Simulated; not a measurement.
# 6 CH3Cl in a periodic box: molecular dynamics

Purpose: to see how the packed molecules move, order and perhaps react. The start is relaxed first. Runs: 270 steps of 0.5 fs under a Langevin thermostat at 250 K; 390 steps of 0.5 fs under a Langevin thermostat at 250 K. The molecules were packed at random to 0.911 g/cm³.

Method: DFT PBE+D3(BJ), plane waves, PAW, scalar-relativistic, no spin polarisation.

**1. The structure to begin with**

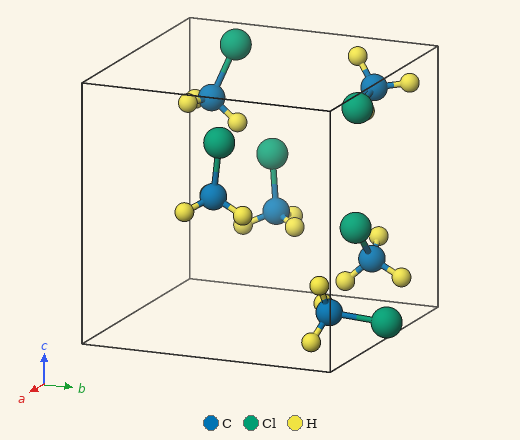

Start, viewed slightly off an axis; carbon blue, chlorine teal, hydrogen yellow. Each atom of the cell is drawn once.

Structure file:

```xyz
30
Lattice="8.2031 0.0000 0.0000 0.0000 8.2031 0.0000 0.0000 0.0000 8.2031" Properties=species:S:1:pos:R:3 pbc="T T T"
C     1.9003    3.5874    2.8819
Cl    1.8320    3.4305    4.6510
H     2.5004    4.4588    2.6278
H     2.3522    2.6896    2.4652
H     0.8888    3.7073    2.4990
C     2.4202    7.0515    7.2774
Cl    4.1747    7.2641    7.0893
H     2.2319    6.4258    8.1475
H     1.9591    8.0276    7.4139
H     2.0246    6.5745    6.3830
C     3.7030    7.5349    2.2678
Cl    4.9362    7.5328    3.5477
H     3.6972    8.5100    1.7849
H     3.9462    6.7614    1.5421
H     2.7310    7.3345    2.7139
C     6.2413    3.3974    4.4047
Cl    6.3779    3.6508    6.1586
H     6.2361    4.3654    3.9077
H     7.0918    2.8093    4.0658
H     5.3147    2.8666    4.1960
C     6.5088    7.3461    1.2605
Cl    6.0848    9.0561    1.0258
H     7.0178    7.2366    2.2160
H     5.5969    6.7524    1.2543
H     7.1641    7.0307    0.4512
C     3.7811    2.2705    6.7795
Cl    3.2811    2.8511    8.3832
H     4.8153    1.9362    6.8320
H     3.1369    1.4439    6.4868
H     3.6891    3.0856    6.0646
```

**2. Relaxing the start**

input.yaml reads:

```yaml
accuracy: low
crystal:
  lattice:
    - [8.203132, 0.0, 0.0]
    - [0.0, 8.203132, 0.0]
    - [0.0, 0.0, 8.203132]
  atoms:
    - { symbol: C, position: [0.2316502, 0.4373223, 0.3513192] }
    - { symbol: Cl, position: [0.2233352, 0.4181928, 0.5669789] }
    - { symbol: H, position: [0.3048054, 0.5435499, 0.3203426] }
    - { symbol: H, position: [0.2867488, 0.3278753, 0.3005156] }
    - { symbol: H, position: [0.1083491, 0.4519363, 0.3046417] }
    - { symbol: C, position: [0.2950363, 0.8596137, 0.8871517] }
    - { symbol: Cl, position: [0.5089207, 0.8855262, 0.8642132] }
    - { symbol: H, position: [0.2720743, 0.783334, 0.9932162] }
    - { symbol: H, position: [0.2388255, 0.9786061, 0.9037849] }
    - { symbol: H, position: [0.2468088, 0.8014662, 0.7781173] }
    - { symbol: C, position: [0.4514109, 0.9185388, 0.2764508] }
    - { symbol: Cl, position: [0.6017428, 0.9182872, 0.4324778] }
    - { symbol: H, position: [0.450705, 1.0374076, 0.2175844] }
    - { symbol: H, position: [0.4810643, 0.8242477, 0.1879896] }
    - { symbol: H, position: [0.3329182, 0.894111, 0.3308409] }
    - { symbol: C, position: [0.7608449, 0.4141597, 0.536958] }
    - { symbol: Cl, position: [0.7775002, 0.4450494, 0.7507631] }
    - { symbol: H, position: [0.7602078, 0.5321581, 0.476365] }
    - { symbol: H, position: [0.8645245, 0.3424714, 0.495644] }
    - { symbol: H, position: [0.6478817, 0.3494501, 0.5115121] }
    - { symbol: C, position: [0.7934481, 0.8955203, 0.1536657] }
    - { symbol: Cl, position: [0.741768, 1.1039781, 0.125053] }
    - { symbol: H, position: [0.8555049, 0.8821795, 0.270141] }
    - { symbol: H, position: [0.6822879, 0.8231439, 0.1529007] }
    - { symbol: H, position: [0.8733346, 0.8570695, 0.0549986] }
    - { symbol: C, position: [0.4609347, 0.2767854, 0.8264586] }
    - { symbol: Cl, position: [0.3999755, 0.3475666, 1.0219533] }
    - { symbol: H, position: [0.5870037, 0.2360263, 0.832849] }
    - { symbol: H, position: [0.3823982, 0.1760169, 0.790776] }
    - { symbol: H, position: [0.4497125, 0.3761521, 0.7393045] }
basis:
  ecutwfc: 420.0
kpoints:
  mp_grid: { grid: [1, 1, 1] }
hamiltonian:
  xc: pbe
  dispersion: d3bj
scf:
  occupations: { method: fermi_dirac, width: 0.05 }
  lower_state_search: "off"
relax:
  f_tol: 0.3
  max_steps: 15
  adjacent_minimum: "off"
```

The run is started by

```
> dft run input.yaml --threads 1 --pin off --max-ram 3072MiB --backend cpu --events-out ev --progress --plain --runs-dir out
```

Log (excerpt; [...] marks lines left out):

```text
Warning: RAYON_NUM_THREADS=1 ignored (pool sized by the plan → 1); use --threads N
[...]
Pseudopotentials: kind: paw
Pseudopotential: C, paw, valence charge 4, recommended cutoff 420 eV (normal), C.paw
Pseudopotential: Cl, paw, valence charge 7, recommended cutoff 420 eV (normal), Cl.paw
Pseudopotential: H, paw, valence charge 1, recommended cutoff 420 eV (normal), H.paw
Functional definition: PBE
[...]
Crystal: 30 atoms, lattice volume = 552.000 Å³
Basis set: ecut = 420 eV, 10827 PW (Γ), exchange–correlation on 120×120×120 points (8 copies of the dense FFT grid, shifted against one another)
Bands: 72, of which v1, the nominal top of the filled ones, is band 42 counted from 1 (41 counted from 0)
Symmetry: 1 space group operations
Space group: P1 (ITA 1), of the structure as read, at distance tolerance 8.2e-5 Å
k-points: 1
[...]
SCF iter   1: F=—  HF=-8275.885077 eV  |F-HF|=—  |Δ(HF+E_count)|=         —  Δρ=2.25e-3  dr2=5.87e-2  ethr=1.77e-3  ⟨swp⟩=6.0  Hψ=339  notcnv=0  defer=10
[...]
relax step   1: F+E_penalty+E_count = -8275.88176678 eV  Δ(F+E_penalty+E_count) = +0.000e0 eV  max|allowed force component| = 1.048e0 eV/Å  Δτ_max = 0.0000 Å  (6 SCF iters, dr2 threshold 1.00e-4 eV, accepted)
[...]
relax step   2: F+E_penalty+E_count = -8276.34233308 eV  Δ(F+E_penalty+E_count) = -4.606e-1 eV  max|allowed force component| = 3.296e-1 eV/Å  Δτ_max = 0.1981 Å  (8 SCF iters, accepted)
[...]
```

**3. More of the same log: start relaxed**

Output, continued:

```text
SCF iter   1: F=—  HF=-8276.796948 eV  |F-HF|=—  |Δ(HF+E_count)|=         —  Δρ=1.56e-2  dr2=6.22e-1  ethr=7.41e-4  ⟨swp⟩=1.0  Hψ=338  notcnv=0  defer=22
preconditioner: auto → Resta (q_TF=auto, 1.993 Å⁻¹)  ε∞=2.2  [insulator: Δε(μ)=5.212 eV  Ē_g=13.504 eV  σ=0.050 eV  W_gap=1.00  n_scr=80 (ndim 8)  ℏωp=14.5 eV  f_vac=0.332  D(μ)=0.00/eV (n_scr^D=0)  ε∞_Penn≈2.2]
SCF iter   2: F=—  HF=-8276.680841 eV  |F-HF|=—  |Δ(HF+E_count)|=   1.16e-1  Δρ=7.29e-3  dr2=1.19e-1  ethr=7.41e-4  ⟨swp⟩=2.0  Hψ=88  notcnv=0  defer=22
SCF iter   3: F=—  HF=-8276.669787 eV  |F-HF|=—  |Δ(HF+E_count)|=   1.11e-2  Δρ=1.11e-3  dr2=6.20e-3  ethr=1.41e-4  ⟨swp⟩=2.0  Hψ=93  notcnv=0  defer=22
SCF iter   4: F=—  HF=-8276.669036 eV  |F-HF|=—  |Δ(HF+E_count)|=   7.51e-4  Δρ=3.25e-4  dr2=5.22e-4  ethr=7.38e-6  ⟨swp⟩=2.0  Hψ=83  notcnv=0  defer=22
SCF iter   5: F=—  HF=-8276.669093 eV  |F-HF|=—  |Δ(HF+E_count)|=   5.68e-5  Δρ=7.22e-5  dr2=4.07e-5  ethr=6.21e-7  ⟨swp⟩=2.0  Hψ=75  notcnv=0  defer=22
SCF iter   6: F=—  HF=-8276.669569 eV  |F-HF|=—  |Δ(HF+E_count)|=   4.76e-4  Δρ=1.87e-5  dr2=3.03e-6  ethr=4.84e-8  ⟨swp⟩=2.0  Hψ=113  notcnv=0  defer=22
SCF iter   7: F=—  HF=-8276.669570 eV  |F-HF|=—  |Δ(HF+E_count)|=   6.92e-7  Δρ=9.04e-6  dr2=6.16e-7  ethr=3.60e-9  ⟨swp⟩=2.0  Hψ=84  notcnv=0  defer=22
SCF iter   8: F=-8276.669570 eV  HF=-8276.669570 eV  |F-HF|=1.82e-8  |Δ(HF+E_count)|=   1.49e-7  Δρ=2.49e-6  dr2=3.96e-8  ethr=1.19e-10  ⟨swp⟩=3.0  Hψ=244  notcnv=0
SCF 3 converged in 8 iterations: F = -8276.669570 eV  dr2 = 3.96e-8
relax step   3: F+E_penalty+E_count = -8276.66956988 eV  Δ(F+E_penalty+E_count) = -3.272e-1 eV  max|allowed force component| = 2.271e-1 eV/Å  Δτ_max = 0.1983 Å  (8 SCF iters, accepted)
SCF converged after 8 iterations
Free energy (F): -8276.669570 eV
Harris-Foulkes:  -8276.669570 eV  (|F-HF|=1.82e-8)
Internal energy: -8276.669570 eV  (E = F + TS)
E sigma→0 (E₀):  -8276.669570 eV
Fermi energy:    -0.208304 eV
--- Per-component energies (eV) ---
  E_band       = -682.435336
  E_kinetic    = 1755.288459
  E_local      = -5087.019115  (includes V_loc(G=0)·N_el)
  E_nonlocal   = 364.724667
  E_hartree    = 1805.446331
  E_xc         = -1089.056964
  E_vxc        = -1292.052085  (∫ρ·V_xc dr)
  E_paw        = -4561.601113  (= ΣΔE_a)
  E_vpaw       = -34.247478  (= ΣTr[D̂ρ^β])
  E_aug_tail   = -0.024350  (compensation charges beyond the density's cutoff)
  E_ewald      = -1463.091028
  E_disp       = -1.336457  (pairwise vdW)
  E_smearing   = -0.000000  (= −TS)
  E_closure    = 0.000000  (closes the sum)
  Σ components = -8276.669570   (vs F -8276.669570, Δ=0.00e0)
--- Forces (eV/Å), atoms counted from 1 ---
  atom   1  C      0.00082502    -0.01491770    -0.08209334
  atom   2  Cl    -0.11435541     0.10478631     0.05023389
  atom   3  H     -0.03043089    -0.01370507     0.00222514
  atom   4  H     -0.06789000     0.07256982     0.07506547
  atom   5  H      0.03417207     0.00236844    -0.06849291
  atom   6  C     -0.10906056    -0.02880103     0.03483082
  atom   7  Cl    -0.06741850    -0.07518387    -0.02453022
  atom   8  H     -0.02675029     0.03038819    -0.11169918
  atom   9  H      0.09388559    -0.11519791    -0.01685425
  atom  10  H     -0.01369041    -0.00462762     0.00387038
  atom  11  C      0.02201196     0.03575476     0.01941893
  atom  12  Cl    -0.21042651    -0.05080086    -0.08373977
  atom  13  H     -0.01546800    -0.08979763     0.18483406
  atom  14  H      0.03556026     0.01585401     0.21410001
  atom  15  H     -0.15725638     0.06016439    -0.07719961
  atom  16  C     -0.01478851     0.03054889    -0.03505280
  atom  17  Cl     0.02824249     0.04953418    -0.09711389
  atom  18  H     -0.02298715    -0.06396643    -0.03282035
  atom  19  H     -0.01859678     0.00846935    -0.02073631
  atom  20  H      0.14222026     0.10111057     0.17191885
  atom  21  C     -0.05761253    -0.06136669     0.14347742
  atom  22  Cl     0.10184776     0.06893440    -0.04331550
  atom  23  H      0.13993320    -0.02255405    -0.04363989
  atom  24  H      0.05531958     0.07630994    -0.07214741
  atom  25  H      0.22714104    -0.01430901    -0.09484544
  atom  26  C      0.11861484    -0.02959457    -0.11063264
  atom  27  Cl    -0.05147416     0.04939169     0.10194241
  atom  28  H      0.02709026    -0.08355041     0.04677954
  atom  29  H     -0.06246472    -0.02180328    -0.00848796
  atom  30  H      0.01397560    -0.01608891    -0.02538175
  max |Σ_I F_I| component: 1.69e-4 eV/Å
--- Relaxed structure (3 steps of the walk, 3 accepted, 0 SCFs on fresh bases) ---
  F+E_penalty+E_count = -8276.66956988 eV   max|allowed force component| = 2.271e-1 eV/Å
  atoms:
    - { symbol: C, position: [0.22596915817112947, 0.44265422322677384, 0.3496285639649502] }
    - { symbol: Cl, position: [0.20279500112684298, 0.43366814508989576, 0.5653241639893355] }
    - { symbol: H, position: [0.30267093309586257, 0.5474825199665911, 0.3192812882836394] }
    - { symbol: H, position: [0.28375702419485965, 0.3298823646903082, 0.30754403579987616] }
    - { symbol: H, position: [0.10475127926489901, 0.45507858838390547, 0.2955319367523539] }
    - { symbol: C, position: [0.2878771770539065, 0.8501770001048192, 0.8863176780113298] }
    - { symbol: Cl, position: [0.5054123344740814, 0.857410926469701, 0.8733995368044496] }
    - { symbol: H, position: [0.25570644791989416, 0.7731912381881403, 0.9907132657639347] }
    - { symbol: H, position: [0.2399991407074237, 0.9741342877587579, 0.9032631963757963] }
    - { symbol: H, position: [0.24150893261462156, 0.7963023149733603, 0.7735117451096849] }
    - { symbol: C, position: [0.43602855397961626, 0.9186822142790635, 0.28347853497827985] }
    - { symbol: Cl, position: [0.5664330337283472, 0.9127209135341248, 0.4595261773104584] }
    - { symbol: H, position: [0.4486861464223679, 1.0369349259561769, 0.22185619138092272] }
    - { symbol: H, position: [0.4700747411750164, 0.8224537881790487, 0.19683425813817906] }
    - { symbol: H, position: [0.31265937118210324, 0.8985876561872306, 0.3286883483528607] }
    - { symbol: C, position: [0.7644455317002902, 0.41737511947955297, 0.5357076537120813] }
    - { symbol: Cl, position: [0.8016624309818071, 0.46528315265177916, 0.745871273389271] }
    - { symbol: H, position: [0.7587433835899481, 0.5331240792423219, 0.46954138708018905] }
    - { symbol: H, position: [0.8660913712181322, 0.3427678954635793, 0.4928113528696759] }
    - { symbol: H, position: [0.649359835150055, 0.3500069822378816, 0.5222724656929532] }
    - { symbol: C, position: [0.8186767510623106, 0.8966101108884772, 0.14613489739836996] }
    - { symbol: Cl, position: [0.774152741330466, 1.1085650111810417, 0.12332437191386789] }
    - { symbol: H, position: [0.8731348899824312, 0.8790709210094417, 0.26624237436498477] }
    - { symbol: H, position: [0.70513648752705, 0.8273679841469864, 0.1388897368510904] }
    - { symbol: H, position: [0.8984997673876148, 0.8590404418939445, 0.047222227374039916] }
    - { symbol: C, position: [0.46075597790646355, 0.27482827304349566, 0.8258207731389338] }
    - { symbol: Cl, position: [0.39883487749386254, 0.35141871740168557, 1.0194248522050888] }
    - { symbol: H, position: [0.5851503232644387, 0.23013328544727488, 0.8373691482024257] }
    - { symbol: H, position: [0.3781916747659062, 0.17725671479569316, 0.7898565855372518] }
    - { symbol: H, position: [0.4545573815282513, 0.37553260412894673, 0.739579379253725] }
```

Wall time 11 s (1 thread of Arm Neoverse V1, shared host); peak memory 0.48 GiB.

Step by step:

```csv
step,energy from step 1 (eV/cell),largest force component (eV/Å)
1,0.0000,1.0483
2,-0.4606,0.3296
3,-0.7878,0.2271
```

Step 1 is the start.

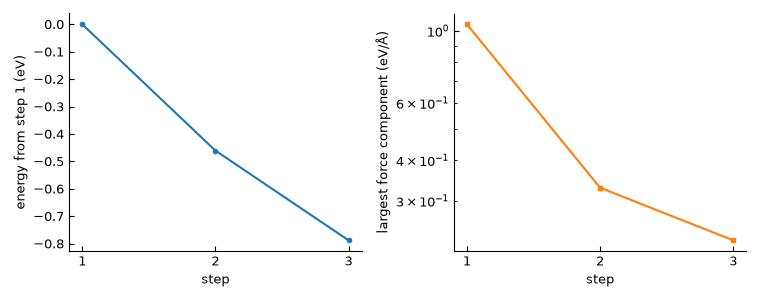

How energy and force went from step to step.

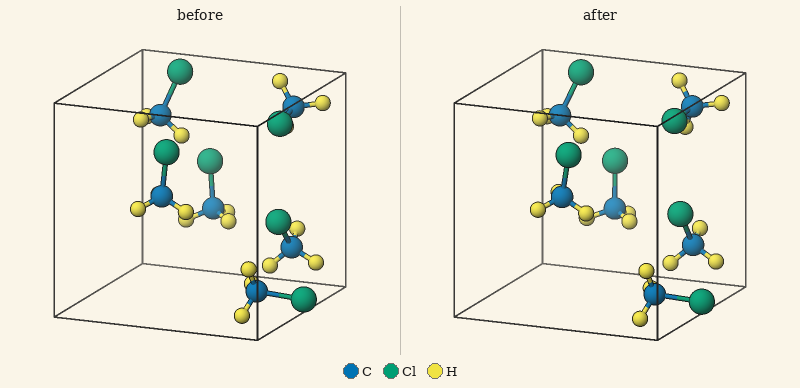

The structure before (left) and after (right), drawn at the same scale. Each atom of the cell is drawn once.

Largest move: Cl12, 0.37 Å.

**4. Run 1**

270 steps of 0.5 fs under a Langevin thermostat at 250 K, from the relaxed start.

input.yaml reads:

```yaml
accuracy: low
crystal:
  lattice:
    - [8.203132, 0.0, 0.0]
    - [0.0, 8.203132, 0.0]
    - [0.0, 0.0, 8.203132]
  atoms:
    - { symbol: C, position: [0.22596916, 0.44265422, 0.34962856] }
    - { symbol: Cl, position: [0.202795, 0.43366815, 0.56532416] }
    - { symbol: H, position: [0.30267093, 0.54748252, 0.31928129] }
    - { symbol: H, position: [0.28375702, 0.32988236, 0.30754404] }
    - { symbol: H, position: [0.10475128, 0.45507859, 0.29553194] }
    - { symbol: C, position: [0.28787718, 0.850177, 0.88631768] }
    - { symbol: Cl, position: [0.50541233, 0.85741093, 0.87339954] }
    - { symbol: H, position: [0.25570645, 0.77319124, 0.99071327] }
    - { symbol: H, position: [0.23999914, 0.97413429, 0.9032632] }
    - { symbol: H, position: [0.24150893, 0.79630231, 0.77351175] }
    - { symbol: C, position: [0.43602855, 0.91868221, 0.28347853] }
    - { symbol: Cl, position: [0.56643303, 0.91272091, 0.45952618] }
    - { symbol: H, position: [0.44868615, 1.03693493, 0.22185619] }
    - { symbol: H, position: [0.47007474, 0.82245379, 0.19683426] }
    - { symbol: H, position: [0.31265937, 0.89858766, 0.32868835] }
    - { symbol: C, position: [0.76444553, 0.41737512, 0.53570765] }
    - { symbol: Cl, position: [0.80166243, 0.46528315, 0.74587127] }
    - { symbol: H, position: [0.75874338, 0.53312408, 0.46954139] }
    - { symbol: H, position: [0.86609137, 0.3427679, 0.49281135] }
    - { symbol: H, position: [0.64935984, 0.35000698, 0.52227247] }
    - { symbol: C, position: [0.81867675, 0.89661011, 0.1461349] }
    - { symbol: Cl, position: [0.77415274, 1.10856501, 0.12332437] }
    - { symbol: H, position: [0.87313489, 0.87907092, 0.26624237] }
    - { symbol: H, position: [0.70513649, 0.82736798, 0.13888974] }
    - { symbol: H, position: [0.89849977, 0.85904044, 0.04722223] }
    - { symbol: C, position: [0.46075598, 0.27482827, 0.82582077] }
    - { symbol: Cl, position: [0.39883488, 0.35141872, 1.01942485] }
    - { symbol: H, position: [0.58515032, 0.23013329, 0.83736915] }
    - { symbol: H, position: [0.37819167, 0.17725671, 0.78985659] }
    - { symbol: H, position: [0.45455738, 0.3755326, 0.73957938] }
basis:
  ecutwfc: 420.0
kpoints:
  mp_grid: { grid: [1, 1, 1] }
hamiltonian:
  xc: pbe
  dispersion: d3bj
scf:
  occupations: { method: fermi_dirac, width: 0.05 }
  lower_state_search: "off"
md:
  timestep: 0.5
  n_steps: 270
  ensemble: nvt_langevin
  temperature: 250.0
  initial_velocities: maxwell_boltzmann
  seed: 624312
  friction: 0.02
```

The run is started by

```
> dft run input.yaml --threads 1 --pin off --max-ram 3072MiB --backend cpu --events-out ev --progress --plain --runs-dir out
```

Log (excerpt; [...] marks lines left out):

```text
Warning: md: disabling space-group detection — thermal motion breaks the input geometry's symmetry, so no spatial operation reduces the k-mesh or symmetrises the density; time reversal is kept, so that k and −k are solved as one point where they differ and the mesh holds both, and exact [...]
Warning: RAYON_NUM_THREADS=1 ignored (pool sized by the plan → 1); use --threads N
[...]
[... 3 set-up lines as earlier in the session ...]
[...]
md step     0: t =     0.00 fs  T =   241.7 K  F+E_penalty+E_count = -8276.66956991 eV  E_kin = 0.937135 eV  (8 SCF iters)
[...]
md step     2: t =     1.00 fs  T =   212.6 K  F+E_penalty+E_count = -8276.62148734 eV  E_kin = 0.824492 eV  (7 SCF iters)
[...]
md step     4: t =     2.00 fs  T =   181.6 K  F+E_penalty+E_count = -8276.48652590 eV  E_kin = 0.704264 eV  (6 SCF iters)
[...]
md step     6: t =     3.00 fs  T =   159.7 K  F+E_penalty+E_count = -8276.38626107 eV  E_kin = 0.619470 eV  (5 SCF iters)
md step     7: t =     3.50 fs  T =   159.2 K  F+E_penalty+E_count = -8276.37590958 eV  E_kin = 0.617461 eV  (5 SCF iters)
md step     8: t =     4.00 fs  T =   163.6 K  F+E_penalty+E_count = -8276.38390226 eV  E_kin = 0.634460 eV  (5 SCF iters)
```

**5. The output, continued: dynamics from the start**

Output, continued (excerpt; [...] marks lines left out):

```text
md step     9: t =     4.50 fs  T =   172.9 K  F+E_penalty+E_count = -8276.39416111 eV  E_kin = 0.670324 eV  (5 SCF iters)
[...]
md step    26: t =    13.00 fs  T =   188.7 K  F+E_penalty+E_count = -8276.28953092 eV  E_kin = 0.731762 eV  (5 SCF iters)
[...]
md step    43: t =    21.50 fs  T =   165.4 K  F+E_penalty+E_count = -8276.28425370 eV  E_kin = 0.641256 eV  (5 SCF iters)
[...]
  atom   3  H     -0.07436639    -0.19981872     0.17405901
  atom   4  H      0.38943856    -0.17389517     0.06568122
  atom   5  H      0.23601845     0.07191052     0.37322552
  atom   6  C     -1.77489594     0.61155979     0.12987381
  atom   7  Cl     1.14230262    -0.18601319    -0.42500096
  atom   8  H     -0.17393365     0.14512796     0.24134978
[...]
--- MD trajectory: 270 steps, t = 0.0 → 135.0 fs ---
  final state: T = 257.4 K   F+E_penalty+E_count = -8276.24746642 eV   E_kin = 0.998072 eV
```

Wall time 11 min (1 thread of Arm Neoverse V1, shared host); peak memory 0.49 GiB.

(Continued in part 2 of 3.)
